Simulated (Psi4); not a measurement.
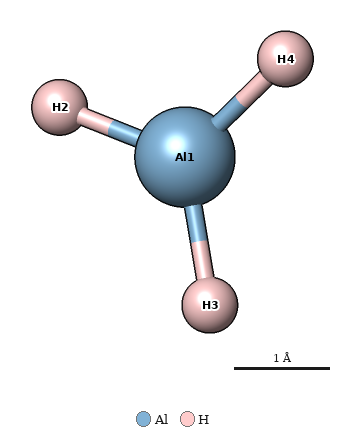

The input geometry (ball-and-stick view, seen at a tilt; atoms are numbered from 1 in the order of the input). Sticks mark near contacts.

## Run report: AlH3, excited-state calculation

AlH3, computed with TDA (BHLYP)/def2-TZVPD, RKS (Psi4 1.11).

The geometry comes from this level: PBE0-D4/def2-TZVP.

### Input file (input.dat)
```python
memory 1.6 GB

molecule m {
  Al     0.013700    -0.014800    -0.005100
  H      0.633200     0.670900     1.283600
  H     -1.340800    -0.832000     0.105100
  H      0.749400     0.115700    -1.403900
  symmetry c1
}

set globals {
  basis def2-TZVPD
  puream true
  scf_type pk
  dft_radial_points 99
  dft_spherical_points 590
  save_jk true
}

from psi4.driver.procrouting.response.scf_response import tdscf_excitations
e, wfn = energy('bhhlyp', return_wfn=True)
states = tdscf_excitations(wfn, states=5, tda=True)
```

Machine: 1 thread of Intel Xeon @ 2.50GHz (Skylake/Cascade Lake), 64 GiB of memory available, shared host.

Command:
```bash
psi4 -i input.dat -o output.dat -n 1
```

### Output
```
Psi4 1.11 release

   => Loading Basis Set <=

    Name: DEF2-TZVPD
    Role: ORBITAL
    Keyword: BASIS

         ---------------------------------------------------------
                                   SCF
                              RKS Reference
                        1 Threads,   1525 MiB Core
         ---------------------------------------------------------

  ==> Geometry <==

    Molecular point group: c1
    Full point group: C1

    Geometry (in Angstrom), charge = 0, multiplicity = 1:

       Center              X                  Y                   Z               Mass
    ------------   -----------------  -----------------  -----------------  -----------------
         AL          -0.000023511988     0.000033588554    -0.000003358855    26.981538530000
         H            0.619476488012     0.685733588554     1.288696641145     1.007825032230
         H           -1.354523511988    -0.817166411446     0.110196641145     1.007825032230
         H            0.735676488012     0.130533588554    -1.398803358855     1.007825032230

  Running in c1 symmetry.

  Rotational constants: A =      4.43438  B =      4.43420  C =      2.21715 [cm^-1]
  Rotational constants: A = 132939.30202  B = 132934.09030  C =  66468.35585 [MHz]
  Nuclear repulsion =   13.592190814956911

  Charge       = 0
  Multiplicity = 1
  Electrons    = 16
  Nalpha       = 8
  Nbeta        = 8

  ==> Algorithm <==

  SCF Algorithm Type is PK.
  DIIS enabled.
  MOM disabled.
  Fractional occupation disabled.
  Guess Type is SAD.
  Energy threshold   = 1.00e-06
  Density threshold  = 1.00e-06
  Integral threshold = 1.00e-12

  ==> Primary Basis <==

  Basis Set: DEF2-TZVPD
    Blend: DEF2-TZVPD
    Number of shells: 30
    Number of basis functions: 70
    Number of Cartesian functions: 76
    Spherical Harmonics?: true
    Max angular momentum: 3

  ==> DFT Potential <==

   => LibXC <=

    Version 7.1.2

   => Composite Functional: BHANDHLYP <=

    BHandHLYP Hyb-GGA Exchange-Correlation Functional

    Defined through Gaussian implementation.

    Deriv               =              1
    GGA                 =           TRUE
    Meta                =          FALSE

    Exchange Hybrid     =           TRUE
    MP2 Hybrid          =          FALSE

   => Exchange Functionals <=

    0.5000         Becke 88

   => Exact (HF) Exchange <=

    0.5000               HF

   => Correlation Functionals <=

    1.0000   Lee, Yang & Parr

   => LibXC Density Thresholds  <==

    XC_HYB_GGA_XC_BHANDHLYP:  1.00E-15

   => Molecular Quadrature <=

    Radial Scheme          =       TREUTLER
    Pruning Scheme         =           NONE
    Nuclear Scheme         =       TREUTLER

    Blocking Scheme        =         OCTREE
    BS radius alpha        =              1
    Pruning alpha          =              1
    Radial Points          =             99
    Spherical Points       =            590
    Total Points           =         226479
    Total Blocks           =           1681
    Max Points             =            256
    Max Functions          =             70
    Weights Tolerance      =       1.00E-15

  ==> Integral Setup <==

  Using in-core PK algorithm.
   Calculation information:
      Number of atoms:                   4
      Number of AO shells:              30
      Number of primitives:             50
      Number of atomic orbitals:        76
      Number of basis functions:        70

      Integral cutoff                 1.00e-12
      Number of threads:                 1

  Performing in-core PK
  Using 6177710 doubles for integral storage.
  We computed 108315 shell quartets total.
  Whereas there are 108345 unique shell quartets.

  ==> DiskJK: Disk-Based J/K Matrices <==

    J tasked:                  Yes
    K tasked:                  Yes
    wK tasked:                  No
    Memory [MiB]:              715
    Schwarz Cutoff:          1E-12

  Cached 100.0% of DFT collocation blocks in 0.419 [GiB].

  Minimum eigenvalue in the overlap matrix is 9.7637974100E-04.
  Reciprocal condition number of the overlap matrix is 1.7125815177E-04.
    Using symmetric orthogonalization.

  ==> Pre-Iterations <==

  SCF Guess: Superposition of Atomic Densities via on-the-fly atomic UHF (no occupation information).

   -------------------------
    Irrep   Nso     Nmo
   -------------------------
     A         70      70
   -------------------------
    Total      70      70
   -------------------------

  ==> Iterations <==

                        Total Energy        Delta E     RMS |[F,P]|

   @RKS iter SAD:  -243.68732196817095   -2.43687e+02   0.00000e+00
   @RKS iter   1:  -244.19218911510669   -5.04867e-01   2.66966e-03 ADIIS/DIIS
   @RKS iter   2:  -244.20262010886105   -1.04310e-02   1.03288e-03 ADIIS/DIIS
   @RKS iter   3:  -244.20328030557346   -6.60197e-04   7.85867e-05 DIIS
   @RKS iter   4:  -244.20329131258245   -1.10070e-05   7.59194e-06 DIIS
   @RKS iter   5:  -244.20329183252073   -5.19938e-07   5.21698e-07 DIIS
  Energy and wave function converged.

  ==> Post-Iterations <==

   Electrons on quadrature grid:
      Ntotal   =   16.0000000141 ; deviation = 1.406e-08

    Orbital Energies [Eh]
    ---------------------

    Doubly Occupied:

       1A    -56.967885     2A     -4.427416     3A     -2.894860
       4A     -2.888145     5A     -2.888145     6A     -0.485200
       7A     -0.360119     8A     -0.360107

    Virtual:

       9A     -0.036742    10A      0.025177    11A      0.053137
      12A      0.061095    13A      0.061100    14A      0.082017
      15A      0.082017    16A      0.108514    17A      0.108517
      18A      0.148761    19A      0.184929    20A      0.184938
      21A      0.190428    22A      0.224394    23A      0.236869
      24A      0.236870    25A      0.258016    26A      0.295372
      27A      0.295374    28A      0.313801    29A      0.315701
      30A      0.332854    31A      0.332861    32A      0.420154
      33A      0.420157    34A      0.468106    35A      0.506608
      36A      0.506610    37A      0.595991    38A      0.656440
      39A      0.656447    40A      0.827859    41A      0.827863
      42A      0.869009    43A      0.871596    44A      0.894552
      45A      0.917361    46A      0.917364    47A      0.924402
      48A      0.924409    49A      0.997408    50A      0.997428
      51A      1.166079    52A      1.807708    53A      1.807718
      54A      1.822406    55A      1.933133    56A      1.933148
      57A      2.022202    58A      2.191459    59A      2.191499
      60A      2.250137    61A      2.324804    62A      2.431150
      63A      2.431177    64A      2.895850    65A      2.989525
      66A      2.989561    67A      7.639421    68A      9.391148
      69A      9.642482    70A      9.642490

    Final Occupation by Irrep:
              A
    DOCC [     8 ]
    NA   [     8 ]
    NB   [     8 ]

  @RKS Final Energy:  -244.20329183252073

   => Energetics <=

    Nuclear Repulsion Energy =             13.5921908149569113
    One-Electron Energy =                -365.7710839819333160
    Two-Electron Energy =                 118.1338133039137119
    DFT Exchange-Correlation Energy =     -10.1582119694580246
    Empirical Dispersion Energy =           0.0000000000000000
    VV10 Nonlocal Energy =                  0.0000000000000000
    Total Energy =                       -244.2032918325207334

Computation Completed

Properties will be evaluated at   0.000000,   0.000000,   0.000000 [a0]

Properties computed using the SCF density matrix

 Multipole Moments:

 ------------------------------------------------------------------------------------
     Multipole            Electronic (a.u.)      Nuclear  (a.u.)        Total (a.u.)
 ------------------------------------------------------------------------------------

 L = 1.  Multiply by 2.5417464519 to convert [e a0] to [Debye]
 Dipole X            :         -0.0010640            0.0006119           -0.0004521
 Dipole Y            :          0.0015042           -0.0008742            0.0006300
 Dipole Z            :         -0.0001349            0.0000874           -0.0000475
 Magnitude           :                                                    0.0007769

 ------------------------------------------------------------------------------------

	total time  =          4 seconds =       0.07 minutes

******************************************************************************************
**********                               WARNING                                **********
**********       The names of excited state variables changed between 1.5       **********
**********     and 1.6. For a quick solution, remove the symmetry specifier     **********
**********   from the variable name. For full details, see 'Notes on Psivars'   **********
**********                        in the documentation.                         **********
******************************************************************************************

         ---------------------------------------------------------
                         TDSCF excitation energies
         ---------------------------------------------------------

  ==> Options <==

     Residual threshold  : 1.0000e-04
     Initial guess       : denominators
     Reference           : RHF
     Solver type         : TDA (Davidson)

  ==> Requested Excitations <==

      5 singlet states with A symmetry

  ==> Seeking the lowest 5 singlet states with A symmetry

                         Generalized Davidson Solver

  ==> Options <==

    Max number of iterations        = 60
    Eigenvector tolerance           = 1.0000e-04
    Max number of expansion vectors = 1000

  => Iterations <=
                           Max[D[value]]     Max[|R|]   # vectors
  DavidsonSolver iter   1:   3.15419e-01  3.28770e-02     20
  DavidsonSolver iter   2:   5.88656e-03  8.14037e-03     25
  DavidsonSolver iter   3:   1.43705e-04  1.34451e-03     30
  DavidsonSolver iter   4:   1.99630e-06  2.35156e-04     35
  DavidsonSolver iter   5:   2.55266e-08  9.31609e-05     37      Converged

******************************************************************************************
**********                               WARNING                                **********
**********  Length-gauge rotatory strengths are **NOT** gauge-origin invariant  **********
******************************************************************************************

                                    Excitation Energy         Total Energy        Oscillator Strength             Rotatory Strength
     #   Sym: GS->ES (Trans)        au              eV              au          au (length)    au (velocity)    au (length)    au (velocity)
    ---- -------------------- --------------- --------------- --------------- --------------- --------------- --------------- ---------------
     1        A->A (1 A)       0.20749         5.64622        -243.99580       0.0000          0.0000          0.0000          0.0000
     2        A->A (1 A)       0.20751         5.64651        -243.99579       0.0000          0.0000         -0.0000         -0.0000
     3        A->A (1 A)       0.30827         8.38837        -243.89502       0.1942          0.1773         -0.0000         -0.0000
     4        A->A (1 A)       0.30828         8.38868        -243.89501       0.1941          0.1773          0.0000          0.0000
     5        A->A (1 A)       0.30939         8.41884        -243.89391       0.0000          0.0000          0.0000          0.0000

Contributing excitations
Only contributions with abs(coeff) > 1.00e-01 will be printed:

Excited State    1 (1 A):   0.20749 au   219.59 nm f = 0.0000
  Sums of squares: Xssq =  1.000000e+00
      8a  ->   9a    -0.994878 (98.978%)

Excited State    2 (1 A):   0.20751 au   219.58 nm f = 0.0000
  Sums of squares: Xssq =  1.000000e+00
      7a  ->   9a     0.994878 (98.978%)

Excited State    3 (1 A):   0.30827 au   147.80 nm f = 0.1942
  Sums of squares: Xssq =  1.000000e+00
      8a  ->  10a     0.932765 (87.005%)
      8a  ->  11a     0.293159 ( 8.594%)

Excited State    4 (1 A):   0.30828 au   147.80 nm f = 0.1941
  Sums of squares: Xssq =  1.000000e+00
      7a  ->  10a    -0.932753 (87.003%)
      7a  ->  11a    -0.293176 ( 8.595%)

Excited State    5 (1 A):   0.30939 au   147.27 nm f = 0.0000
  Sums of squares: Xssq =  1.000000e+00
      7a  ->  12a    -0.689201 (47.500%)
      7a  ->  19a     0.135329 ( 1.831%)
      8a  ->  13a     0.689397 (47.527%)
      8a  ->  20a     0.135335 ( 1.832%)

******************************************************************************************
**********                               WARNING                                **********
**********       The names of excited state variables changed between 1.5       **********
**********     and 1.6. For a quick solution, remove the symmetry specifier     **********
**********   from the variable name. For full details, see 'Notes on Psivars'   **********
**********                        in the documentation.                         **********
******************************************************************************************

    Psi4 run time: 0:00:19.49
```

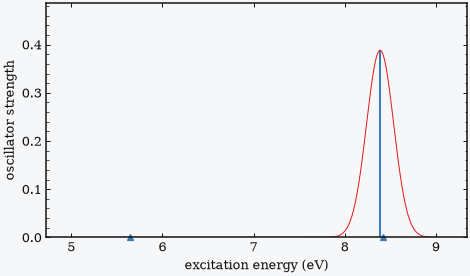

Computed excitations as sticks (degenerate states added up, dark ones marked on the axis), with a Gaussian envelope of 0.35 eV full width at half maximum, scaled to the tallest. Of the 5 states the lowest lies at 5.65 eV (f = 0.000); the strongest line is at 8.39 eV, or 148 nm (f = 0.388, summed over 2 states that lie within 0.004 eV).

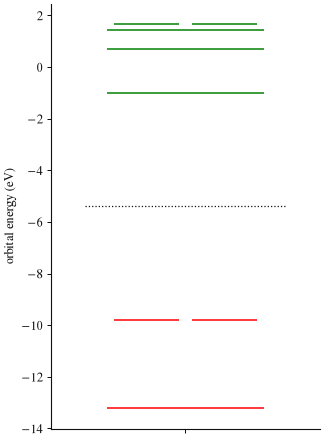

Orbital energies near the frontier; the dotted line parts filled from empty levels, and levels within 0.02 eV of each other stand side by side. Highest filled −9.80 eV, lowest empty −1.00 eV, 8.80 eV apart.

### Key numbers

| quantity | value |
| --- | --- |
| outcome | converged |
| total energy | −244.203292 hartree |
| basis functions | 70 |
| HOMO | −9.80 eV |
| LUMO | −1.00 eV |
| dipole moment | 0.00 D |
| lowest excitation | 5.65 eV |
| wall time | 21 s |
| peak memory | 0.71 GiB |
